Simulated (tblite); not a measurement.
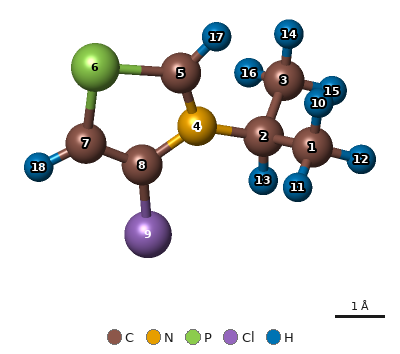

C6H9ClNP, before the relaxation. Style: ball-and-stick. Shown at a tilt.

Theory: GFN2-xTB geometry optimisation, gas phase (tblite).

```xyz
18

C    -1.6386    0.0254   -1.0907
C    -0.7378   -0.5172   -0.0028
C    -1.3442   -0.3464    1.3975
N     0.6085    0.0732   -0.0726
C     0.8427    1.4242    0.1188
P     2.5830    2.0076   -0.0105
C     2.9228    0.2240   -0.3181
C     1.8107   -0.5924   -0.3001
Cl    1.8234   -2.2993   -0.5587
H    -1.8495    1.0962   -0.9536
H    -1.1987   -0.1101   -2.0804
H    -2.6145   -0.4955   -1.0828
H    -0.6454   -1.5959   -0.1545
H    -1.5357    0.7108    1.6223
H    -2.3133   -0.8635    1.4611
H    -0.6958   -0.7418    2.1836
H     0.0359    2.1193    0.3134
H     3.9376   -0.1121   -0.4835
```

> What does the optimiser find from here?

The atom that moves furthest after the best rigid fit is P6 (0.16 Å). By element the largest moves are P 0.16 Å, H 0.08 Å, Cl 0.06 Å, C 0.05 Å, N 0.02 Å. Near-neighbour distances that change, for instance: C5–P6 1.840 → 1.714 Å, P6–C7 1.842 → 1.758 Å, N4–C8 1.393 → 1.357 Å, N4–C5 1.384 → 1.357 Å. Bond angles that change, for instance: P6–C5–H17 120.9° → 126.2°, C5–P6–C7 83.1° → 88.2°, P6–C7–H18 120.0° → 125.0°. The energy falls by 49.0 kJ/mol in 30 geometry steps. Cost: 0.54 s on 1 thread of Intel(R) Xeon(R) Platinum 8488C (shared host).

Step by step:

| step | E − E(0), kJ/mol |
| --- | --- |
| 0 | 0.00 |
| 1 | -33.18 |
| 2 | -41.14 |
| 3 | -43.26 |
| 4 | -45.15 |
| 5 | -46.13 |
| 6 | -46.88 |
| 7 | -47.65 |
| 8 | -48.21 |
| 9 | -48.50 |
| 10 | -48.62 |
| 11 | -48.69 |
| 12 | -48.75 |
| 13 | -48.80 |
| 14 | -48.84 |
| 15 | -48.87 |
| 16 | -48.90 |
| 17 | -48.92 |
| 18 | -48.94 |
| 19 | -48.96 |
| 21 | -49.00 |
| 22 | -49.01 |
| 23 | -49.02 |
| 24 | -49.02 |
| 25 | -49.03 |
| 26 | -49.04 |
| 27 | -49.04 |
| 28 | -49.04 |
| 29 | -49.05 |
| 30 | -49.05 |

The structure at the end:

```xyz
18

C    -1.6136    0.0408   -1.0915
C    -0.7123   -0.5214    0.0068
C    -1.3189   -0.3271    1.3956
N     0.6033    0.0914   -0.0585
C     0.8160    1.4202    0.1138
P     2.4549    1.9063   -0.0086
C     2.8736    0.2255   -0.3086
C     1.7662   -0.5671   -0.2951
Cl    1.7695   -2.2704   -0.5496
H    -1.7998    1.1008   -0.9381
H    -1.1477   -0.0914   -2.0654
H    -2.5665   -0.4817   -1.0880
H    -0.5675   -1.5921   -0.1689
H    -1.4959    0.7259    1.5997
H    -2.2662   -0.8556    1.4599
H    -0.6490   -0.7195    2.1573
H    -0.0225    2.0624    0.3089
H     3.8678   -0.1406   -0.4814
```

The end point in the same view:

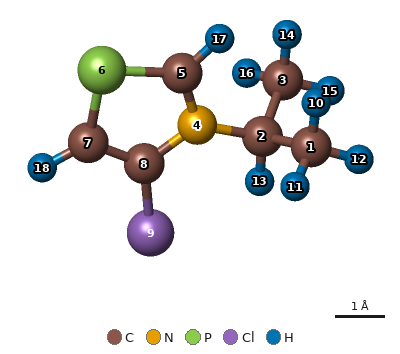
